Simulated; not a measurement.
# Sr2La: a trial structure relaxed, part 3 of 3

The task: take a trial cell of Sr2La to zero force and stress.

DFT PBE, scalar-relativistic, plane waves, PAW. Earlier steps stand in the parts before.

## (4) Full relaxation

The end of the coarse run is made exact in the group found at a tolerance of 0.06 Å and reduced to its primitive cell.

input.yaml reads:

```yaml
crystal:
  lattice:
    - [0.0, 5.3089563844, 5.3089563844]
    - [5.3089563844, 0.0, 5.3089563844]
    - [5.3089563844, 5.3089563844, 0.0]
  atoms:
    - { symbol: Sr, position: [0.625, 0.625, 0.625] }
    - { symbol: Sr, position: [0.625, 0.625, 0.125] }
    - { symbol: Sr, position: [0.625, 0.125, 0.625] }
    - { symbol: Sr, position: [0.125, 0.625, 0.625] }
    - { symbol: La, position: [0.25, 0.25, 0.25] }
    - { symbol: La, position: [0.0, 0.0, 0.0] }
basis:
  ecutwfc: 420
kpoints:
  mp_grid: { grid: [6, 6, 6] }
hamiltonian:
  xc: pbe
scf:
  occupations: { method: gaussian, width: 0.1 }
output:
  forces: true
  stress: true
  eigenvalues: true
  write_density: true
  write_potential: true
  elf: true
  volumetric_format: npy
relax:
  adjacent_minimum: "off"
  f_tol: 0.01
  max_steps: 80
  cell: { stress_tol: 0.05 }
```

On the command line:

```console
dft run input.yaml --threads 1 --pin off --max-ram 2560MiB --backend cpu --events-out ev --progress --plain --runs-dir out
```

What it wrote:

```text
Warning: RAYON_NUM_THREADS=1 ignored (pool sized by the plan → 1); use --threads N
Engine: dft, x86_64-unknown-linux-gnu
Pseudopotentials: kind: paw
Pseudopotential: Sr, paw, valence charge 10, recommended cutoff 420 eV (normal), Sr.paw
Pseudopotential: La, paw, valence charge 11, recommended cutoff 420 eV (normal), La.paw
Functional definition: PBE
  parameter kappa = 0.804
  parameter beta = 0.06672455060314922
  exchange = pbe_x(kappa = kappa, mu = beta*pi^2/3)
  correlation = pbe_c(beta = beta)
Crystal: 6 atoms, lattice volume = 299.266 Å³
Basis set: ecut = 420 eV, 5817 PW (Γ), exchange–correlation on 108×108×108 points (8 copies of the dense FFT grid, shifted against one another)
Bands: 38, of which v1, the nominal top of the filled ones, is band 31 counted from 1 (30 counted from 0)
Symmetry: 48 space group operations
Space group: Fd-3m (ITA 227), of the structure as read, at distance tolerance 6.7e-5 Å
k-points: 16 of 216
Non-local potential: Sr, projectors of the file, l = 0: 3, l = 1: 2, l = 2: 2
Non-local potential: La, projectors of the file, l = 0: 3, l = 1: 2, l = 2: 2, l = 3: 3
PAW form: soft (Blöchl's): semilocal exchange-correlation on the pseudo side does not see the compensation charge
PAW one-centre angular grid: Sr, 110 points (default); XC on 64 Gauss nodes
PAW one-centre angular grid: La, 590 points (default); XC on 64 Gauss nodes
Initial density: superposition of atomic densities (neutral atoms: chi_scale 0, normalization atom), corrected by the library's trained network
Initial wavefunctions: pseudopotential atomic-orbital guess
Functional: x = pbe(κ = 0.804, μ = 0.2195149727645171), c = pbe(β = 0.06672455060314922)
SCF iter   1: F=—  HF=-26674.689217 eV  |F-HF|=—  |Δ(HF+E_count)|=         —  Δρ=3.08e-3  dr2=1.76e-1  ethr=1.77e-3  ⟨swp⟩=14.6  Hψ=4453  notcnv=0
preconditioner: auto → Kerker (q_TF=auto, 2.099 Å⁻¹)  [metal: Δε(μ)=0.009 eV  Ē_g=1.407 eV  σ=0.100 eV  W_gap=0.05  n_scr=58 (ndim 8)  ℏωp=8.0 eV  f_vac=0.000  D(μ)=26.11/eV (n_scr^D=330)]
SCF iter   2: F=—  HF=-26674.676789 eV  |F-HF|=—  |Δ(HF+E_count)|=   1.24e-2  Δρ=1.20e-3  dr2=1.73e-2  ethr=2.84e-4  ⟨swp⟩=11.6  Hψ=6172  notcnv=0
automatic band count: the SCF goes on with 45 bands, as 38 were too few: the levels above may hold too much charge
SCF iter   3: F=—  HF=-26674.676693 eV  |F-HF|=—  |Δ(HF+E_count)|=   9.57e-5  Δρ=4.94e-4  dr2=1.70e-3  ethr=2.79e-5  ⟨swp⟩=3.2  Hψ=1279  notcnv=0  defer=2
SCF iter   4: F=—  HF=-26674.677050 eV  |F-HF|=—  |Δ(HF+E_count)|=   3.57e-4  Δρ=2.37e-4  dr2=2.17e-4  ethr=2.74e-6  ⟨swp⟩=2.9  Hψ=1197  notcnv=0
SCF iter   5: F=—  HF=-26674.677094 eV  |F-HF|=—  |Δ(HF+E_count)|=   4.45e-5  Δρ=4.26e-5  dr2=1.59e-5  ethr=3.51e-7  ⟨swp⟩=2.1  Hψ=1039  notcnv=0
SCF iter   6: F=—  HF=-26674.676994 eV  |F-HF|=—  |Δ(HF+E_count)|=   1.01e-4  Δρ=1.63e-5  dr2=2.22e-6  ethr=2.56e-8  ⟨swp⟩=3.5  Hψ=1344  notcnv=0
SCF iter   7: F=—  HF=-26674.676994 eV  |F-HF|=—  |Δ(HF+E_count)|=   8.18e-8  Δρ=4.07e-6  dr2=1.38e-7  ethr=3.59e-9  ⟨swp⟩=1.5  Hψ=771  notcnv=0
SCF iter   8: F=-26674.676994 eV  HF=-26674.676994 eV  |F-HF|=3.43e-9  |Δ(HF+E_count)|=   1.60e-8  Δρ=8.21e-7  dr2=6.19e-9  ethr=1.61e-10  ⟨swp⟩=19.9  Hψ=6653  notcnv=0
SCF 1 converged in 8 iterations: F = -26674.676994 eV  dr2 = 6.19e-9
relax step   1: F+E_penalty+E_count = -26674.67699363 eV  Δ(F+E_penalty+E_count) = +0.000e0 eV  max|allowed force component| = 2.120e-18 eV/Å  Δτ_max = 0.0000 Å  P = +0.115 GPa  Ω = 299.266 Å³  (8 SCF iters, dr2 threshold 1.00e-7 eV, accepted)
Crystal: 6 atoms, lattice volume = 300.342 Å³
Basis set: ecut = 420 eV, 5961 PW (Γ), exchange–correlation on 108×108×108 points (8 copies of the dense FFT grid, shifted against one another)
Bands: 45, of which v1, the nominal top of the filled ones, is band 31 counted from 1 (30 counted from 0)
Initial density: handed on by an earlier stage of this run
Initial wavefunctions: those handed on with the density
iter 1 solved again at ethr=1.20e-7 eV; its pass at ethr=3.10e-3 eV (dr2=7.47e-5 eV) is discarded
SCF iter   1: F=—  HF=-26674.677695 eV  |F-HF|=—  |Δ(HF+E_count)|=         —  Δρ=1.13e-4  dr2=1.08e-4  ethr=1.20e-7  ⟨swp⟩=4.3  Hψ=4421  notcnv=0
preconditioner: auto → Kerker (q_TF=auto, 2.097 Å⁻¹)  [metal: Δε(μ)=0.026 eV  Ē_g=1.617 eV  σ=0.100 eV  W_gap=0.14  n_scr=58 (ndim 8)  ℏωp=8.0 eV  f_vac=0.000  D(μ)=26.56/eV (n_scr^D=330)]
SCF iter   2: F=—  HF=-26674.677688 eV  |F-HF|=—  |Δ(HF+E_count)|=   6.95e-6  Δρ=3.04e-5  dr2=2.96e-6  ethr=1.20e-7  ⟨swp⟩=2.1  Hψ=870  notcnv=0
SCF iter   3: F=—  HF=-26674.677581 eV  |F-HF|=—  |Δ(HF+E_count)|=   1.07e-4  Δρ=1.81e-5  dr2=1.09e-6  ethr=4.77e-9  ⟨swp⟩=2.3  Hψ=845  notcnv=0
SCF iter   4: F=—  HF=-26674.677581 eV  |F-HF|=—  |Δ(HF+E_count)|=   7.75e-8  Δρ=4.36e-6  dr2=9.71e-8  ethr=1.75e-9  ⟨swp⟩=2.6  Hψ=1176  notcnv=0
SCF iter   5: F=-26674.677581 eV  HF=-26674.677581 eV  |F-HF|=4.66e-10  |Δ(HF+E_count)|=   5.01e-9  Δρ=1.32e-6  dr2=9.46e-9  ethr=5.38e-11  ⟨swp⟩=16.2  Hψ=5715  notcnv=0
SCF 2 converged in 5 iterations: F = -26674.677581 eV  dr2 = 9.46e-9
relax step   2: F+E_penalty+E_count = -26674.67758069 eV  Δ(F+E_penalty+E_count) = -5.871e-4 eV  max|allowed force component| = 3.518e-17 eV/Å  Δτ_max = 0.0000 Å  P = +0.065 GPa  Ω = 300.342 Å³  energy of the carried Pulay correction = -1.773e-5 eV  (5 SCF iters, dr2 threshold 3.33e-8 eV, accepted)
Crystal: 6 atoms, lattice volume = 301.728 Å³
iter 1 solved again at ethr=1.94e-7 eV; its pass at ethr=3.10e-3 eV (dr2=1.20e-4 eV) is discarded
SCF iter   1: F=—  HF=-26674.677973 eV  |F-HF|=—  |Δ(HF+E_count)|=         —  Δρ=1.46e-4  dr2=1.74e-4  ethr=1.94e-7  ⟨swp⟩=4.4  Hψ=4411  notcnv=0
preconditioner: auto → Kerker (q_TF=auto, 2.096 Å⁻¹)  [metal: Δε(μ)=0.025 eV  Ē_g=1.611 eV  σ=0.100 eV  W_gap=0.14  n_scr=58 (ndim 8)  ℏωp=8.0 eV  f_vac=0.000  D(μ)=26.64/eV (n_scr^D=330)]
SCF iter   2: F=—  HF=-26674.677951 eV  |F-HF|=—  |Δ(HF+E_count)|=   2.12e-5  Δρ=3.90e-5  dr2=4.85e-6  ethr=1.94e-7  ⟨swp⟩=2.1  Hψ=875  notcnv=0
SCF iter   3: F=—  HF=-26674.677840 eV  |F-HF|=—  |Δ(HF+E_count)|=   1.11e-4  Δρ=2.36e-5  dr2=1.88e-6  ethr=7.83e-9  ⟨swp⟩=2.3  Hψ=847  notcnv=0
SCF iter   4: F=—  HF=-26674.677840 eV  |F-HF|=—  |Δ(HF+E_count)|=   1.49e-7  Δρ=5.75e-6  dr2=1.69e-7  ethr=3.04e-9  ⟨swp⟩=2.6  Hψ=1152  notcnv=0
SCF iter   5: F=—  HF=-26674.677840 eV  |F-HF|=—  |Δ(HF+E_count)|=   8.17e-9  Δρ=1.69e-6  dr2=1.56e-8  ethr=2.73e-10  ⟨swp⟩=2.6  Hψ=1049  notcnv=0
SCF iter   6: F=-26674.677840 eV  HF=-26674.677840 eV  |F-HF|=1.12e-9  |Δ(HF+E_count)|=  9.75e-10  Δρ=5.73e-7  dr2=2.41e-9  ethr=1.69e-11  ⟨swp⟩=16.8  Hψ=6056  notcnv=0
SCF 3 converged in 6 iterations: F = -26674.677840 eV  dr2 = 2.41e-9
relax step   3: F+E_penalty+E_count = -26674.67784050 eV  Δ(F+E_penalty+E_count) = -2.598e-4 eV  max|allowed force component| = 3.180e-17 eV/Å  Δτ_max = 0.0000 Å  P = +0.001 GPa  Ω = 301.728 Å³  energy of the carried Pulay correction = -4.049e-5 eV  (6 SCF iters, dr2 threshold 1.05e-8 eV, accepted)
Initial wavefunctions: pseudopotential atomic-orbital guess (no wavefunctions were taken with the density)
iter 1 solved again at ethr=4.12e-6 eV; its pass at ethr=3.10e-3 eV (dr2=2.55e-3 eV) is discarded
SCF iter   1: F=—  HF=-26674.677982 eV  |F-HF|=—  |Δ(HF+E_count)|=         —  Δρ=3.96e-6  dr2=5.86e-8  ethr=4.12e-6  ⟨swp⟩=5.3  Hψ=6652  notcnv=0
eigensolver tolerance schedule: the retry pair's looser diagonalisation over-reported the residual by 43546.52 of it (diagonalisation noise at an unbounded share of the residual, at the tolerance the schedule requests for it); recorded, not acted on — ethr = c·dr2/N_el stays at c = 1.0e-1
preconditioner: auto → Kerker (q_TF=auto, 2.096 Å⁻¹)  [metal: Δε(μ)=0.025 eV  Ē_g=1.615 eV  σ=0.100 eV  W_gap=0.14  n_scr=58 (ndim 8)  ℏωp=8.0 eV  f_vac=0.000  D(μ)=26.63/eV (n_scr^D=330)]
SCF iter   2: F=—  HF=-26674.677881 eV  |F-HF|=—  |Δ(HF+E_count)|=   1.01e-4  Δρ=2.30e-6  dr2=6.27e-8  ethr=9.45e-11  ⟨swp⟩=6.1  Hψ=2486  notcnv=0
SCF iter   3: F=—  HF=-26674.677881 eV  |F-HF|=—  |Δ(HF+E_count)|=   2.25e-9  Δρ=1.35e-6  dr2=1.75e-8  ethr=9.45e-11  ⟨swp⟩=1.8  Hψ=750  notcnv=0
SCF iter   4: F=—  HF=-26674.677881 eV  |F-HF|=—  |Δ(HF+E_count)|=   1.61e-9  Δρ=3.02e-7  dr2=2.03e-10  ethr=2.82e-11  ⟨swp⟩=2.0  Hψ=820  notcnv=0
SCF iter   5: F=—  HF=-26674.677881 eV  |F-HF|=—  |Δ(HF+E_count)|=  1.56e-10  Δρ=1.34e-7  dr2=2.80e-10  ethr=1.00e-12  ⟨swp⟩=15.6  Hψ=5018  notcnv=0
SCF iter   6: F=-26674.677881 eV  HF=-26674.677881 eV  |F-HF|=7.28e-12  |Δ(HF+E_count)|=  2.55e-11  Δρ=2.85e-8  dr2=3.61e-12  ethr=1.00e-12  ⟨swp⟩=8.1  Hψ=3556  notcnv=0
SCF 4 converged in 6 iterations: F = -26674.677881 eV  dr2 = 3.61e-12
relax step   4: F+E_penalty+E_count = -26674.67788082 eV  Δ(F+E_penalty+E_count) = -4.032e-5 eV  max|allowed force component| = 3.103e-17 eV/Å  Δτ_max = 0.0000 Å  P = +0.001 GPa  Ω = 301.728 Å³  stress off target by 7.70e-4 GPa  SCF on the basis re-selected at this cell (its energy is not comparable with the rows above)  (6 SCF iters)
basis re-selected at this cell: Δ(F+E_penalty+E_count) = -4.032e-5 eV, ΔP = +0.000 GPa vs the last step (what re-selecting the basis moved, of the pressure what is left beyond the Pulay correction that the steps carried, after the strain that the cell walked since its last selection, with what the two solves' SCF thresholds leave and, on support functions, any second-order correction that the steps lacked; it is no measure of the basis error at this ecutwfc). This SCF's stress stands 7.70e-4 GPa from its target on what of the cell is left free (relax.cell.stress_tol is 5.00e-2 GPa) and its largest allowed force component is 3.10e-17 eV/Å (relax.f_tol is 1.00e-2 eV/Å): within both
SCF converged after 6 iterations
Free energy (F): -26674.677881 eV
Harris-Foulkes:  -26674.677881 eV  (|F-HF|=7.28e-12)
Internal energy: -26674.544724 eV  (E = F + TS)
E sigma→0 (E₀):  -26674.611302 eV
Entropy (-TS):   -0.133157 eV (-22.193 meV/atom)
Fermi energy:    6.456803 eV
--- Per-component energies (eV) ---
  E_band       = -690.849294
  E_kinetic    = 1346.736100
  E_local      = -3907.790923  (includes V_loc(G=0)·N_el)
  E_nonlocal   = 1002.240780
  E_hartree    = 1042.436355
  E_xc         = -959.925551
  E_vxc        = -927.191812  (∫ρ·V_xc dr)
  E_paw        = -21611.369126  (= ΣΔE_a)
  E_vpaw       = -289.716110  (= ΣTr[D̂ρ^β])
  E_aug_tail   = -0.000005  (compensation charges beyond the density's cutoff)
  E_ewald      = -3586.872354
  E_smearing   = -0.133157  (= −TS)
  E_closure    = 0.000000  (closes the sum)
  Σ components = -26674.677881   (vs F -26674.677881, Δ=0.00e0)
--- Forces (eV/Å), atoms counted from 1 ---
  atom   1  Sr     0.00000000    -0.00000000    -0.00000000
  atom   2  Sr     0.00000000    -0.00000000    -0.00000000
  atom   3  Sr     0.00000000    -0.00000000     0.00000000
  atom   4  Sr     0.00000000    -0.00000000     0.00000000
  atom   5  La     0.00000000     0.00000000     0.00000000
  atom   6  La    -0.00000000    -0.00000000    -0.00000000
  max |Σ_I F_I| component: 1.16e-18 eV/Å
--- Stress (GPa, compression-positive) ---
        0.000770       0.000000       0.000000
       -0.000000       0.000770      -0.000000
        0.000000      -0.000000       0.000770
  P = ⅓ Tr σ = 0.0008 GPa (0.008 kbar)
--- Band table (eV; the first three rows and the last of 16) ---
  k-point 0: bands = ["-29.8469", "-29.7975", "-29.7975", "-29.7975", "-27.4892", "-27.4811", "-12.2793", "-11.9852", "-11.9852", "-11.9852", "-11.8850", "-11.8850", "-11.6930", "-11.6930", "-11.6930", "-11.6744", "-11.6744", "-11.6744", "-11.0915", "-11.0915", "-11.0915", "-11.0325", "-11.0325", "-11.0325", "2.7451", "5.3148", "5.6168", "5.6168", "5.6168", "6.3074", "6.3074", "6.5444", "6.5444", "6.5444", "6.5502", "6.5502", "6.5502", "7.0099", "7.0563", "7.0563", "7.0563", "7.0729", "7.1316", "7.1316", "7.1316"]
  k-point 1: bands = ["-29.8445", "-29.7999", "-29.7975", "-29.7975", "-27.4888", "-27.4815", "-12.2565", "-11.9790", "-11.9747", "-11.9747", "-11.8803", "-11.8803", "-11.7072", "-11.7072", "-11.7059", "-11.6930", "-11.6768", "-11.6768", "-11.0908", "-11.0908", "-11.0879", "-11.0378", "-11.0326", "-11.0326", "2.8999", "5.2435", "5.5777", "5.5777", "5.5792", "6.1944", "6.4022", "6.4022", "6.4826", "6.4826", "6.6546", "6.6752", "6.6752", "7.0260", "7.0260", "7.0357", "7.0524", "7.0739", "7.1100", "7.1100", "7.1268"]
  k-point 2: bands = ["-29.8386", "-29.8059", "-29.7975", "-29.7975", "-27.4879", "-27.4825", "-12.2053", "-11.9550", "-11.9550", "-11.9544", "-11.8583", "-11.8583", "-11.7867", "-11.7512", "-11.7512", "-11.6929", "-11.6776", "-11.6776", "-11.0894", "-11.0894", "-11.0862", "-11.0432", "-11.0327", "-11.0327", "3.3360", "4.7272", "5.5303", "5.5303", "5.5459", "6.1314", "6.4343", "6.4343", "6.6379", "6.6379", "6.7496", "6.7496", "6.7552", "6.9861", "6.9861", "7.0035", "7.0447", "7.0713", "7.0781", "7.0781", "7.1344"]
  k-point 15: bands = ["-29.8223", "-29.8223", "-29.7975", "-29.7975", "-27.4852", "-27.4852", "-12.0598", "-12.0598", "-11.8920", "-11.8920", "-11.8373", "-11.8373", "-11.8240", "-11.8240", "-11.7548", "-11.7548", "-11.7009", "-11.7009", "-11.0942", "-11.0942", "-11.0618", "-11.0618", "-11.0307", "-11.0307", "4.4266", "4.4266", "4.9412", "4.9412", "5.9782", "5.9782", "6.5253", "6.5253", "6.6004", "6.6004", "6.7022", "6.7022", "6.8355", "6.8355", "7.0040", "7.0040", "7.0398", "7.0398", "7.0766", "7.0766", "7.1206"]
--- Relaxed structure (3 steps of the walk, 3 accepted, 1 SCFs on fresh bases) ---
  F+E_penalty+E_count = -26674.67788082 eV   max|allowed force component| = 3.103e-17 eV/Å   (the final SCF, on the basis selected at the relaxed cell)
  cell:  # Å, volume = 301.7280 Å³
    - [-3.2343670130684896e-35, 5.323474705648118, 5.323474705648118]
    - [5.323474705648118, 3.294078404078985e-35, 5.323474705648118]
    - [5.323474705648118, 5.323474705648118, 6.528445417147474e-35]
  atoms:
    - { symbol: Sr, position: [0.6249999999999998, 0.6249999999999998, 0.6249999999999998] }
    - { symbol: Sr, position: [0.6249999999999998, 0.6249999999999998, 0.125] }
    - { symbol: Sr, position: [0.6249999999999998, 0.125, 0.6249999999999998] }
    - { symbol: Sr, position: [0.125, 0.6249999999999998, 0.6249999999999998] }
    - { symbol: La, position: [0.24999999999999997, 0.24999999999999997, 0.24999999999999997] }
    - { symbol: La, position: [7.541962468618169e-36, 9.870681151517178e-35, -6.441371285828167e-35] }
```

Run time: 2.2 min. Hardware: 1 thread of Intel Xeon at 2.50GHz (Skylake/Cascade Lake), shared host; peak memory 0.64 GiB.

Step by step:

| step | energy from step 1 (eV/cell) | largest force component (eV/Å) | pressure (GPa) | volume (Å³) |
| --- | --- | --- | --- | --- |
| 1 | 0.0000 | 0.0000 | 0.12 | 299.27 |
| 2 | -0.0006 | 0.0000 | 0.06 | 300.34 |
| 3 | -0.0008 | 0.0000 | 0.00 | 301.73 |
| 4 | -0.0009 | 0.0000 | 0.00 | 301.73 |

Step 1 is the start. Step 4 repeats the geometry before it on a plane-wave basis chosen anew for that cell, so its energy need not be comparable with the rows above.

Lengths and angles in the start's conventional setting:

|  | before | after | change |
| --- | --- | --- | --- |
| a (Å) | 10.618 | 10.647 | +0.3 % |
| b (Å) | 10.618 | 10.647 | +0.3 % |
| c (Å) | 10.618 | 10.647 | +0.3 % |
| volume (Å³/atom) | 49.88 | 50.29 | +0.8 % |
| shortest distance (Å) | 3.754 | 3.764 | +0.3 % |
| space group (0.01 Å) | Fd-3m | Fd-3m | same |

The run keeps the 48 symmetry operations of the start, so it could not have lowered the symmetry.

Axes a, b and c in the maps are those of this run's conventional cell (a, b, c = 10.647, 10.647, 10.647 Å).

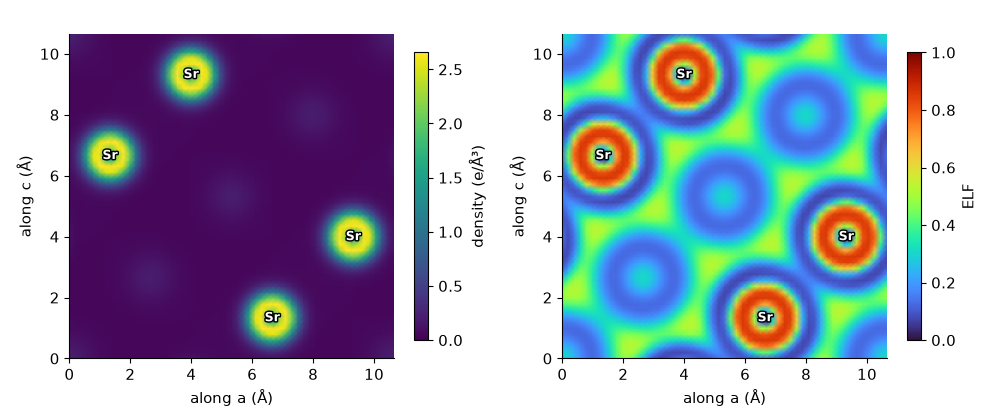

Density (left) and ELF (right) in a lattice plane of the grid's cell (edges 10.65 and 10.65 Å, at 0.125 of the third edge), which holds Sr. Only atoms in the plane are labelled. Both are smooth fields of the valence electrons: close to the nuclei they are not physical.

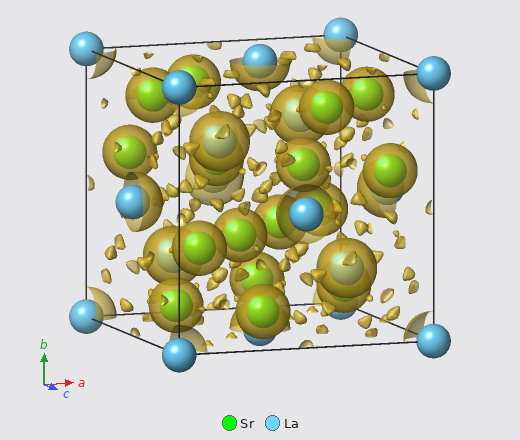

Surface of ELF = 0.54, drawn in one cell.

Maxima of ELF outside the ion cores: 0.60 between the atoms, 2.3 Å from Sr.

## (5) What came out

This closing draws on all 3 parts. Changes of volume or cell count from the first structure of part 1.

| quantity | value |
| --- | --- |
| symmetry at the end (tolerance 0.05 Å) | space group Fd-3m (No. 227) |
| conventional cell | a = 10.647 Å, b = 10.647 Å, c = 10.647 Å, α = 90.00°, β = 90.00°, γ = 90.00° |
| volume | 50.29 Å³/atom |
| energy over the elements | +0.41 eV/atom |
| gap on the mesh | none (metal) |

The symmetry goes from space group F-43m (No. 216) to space group Fd-3m (No. 227), and the volume per atom grows by 66.3 % from the first guess. The formation energy is positive, so the separate elements lie lower. No finished test with a distortion of lower symmetry is shown, so the end may be a saddle point. Spin-orbit coupling is left out for La.
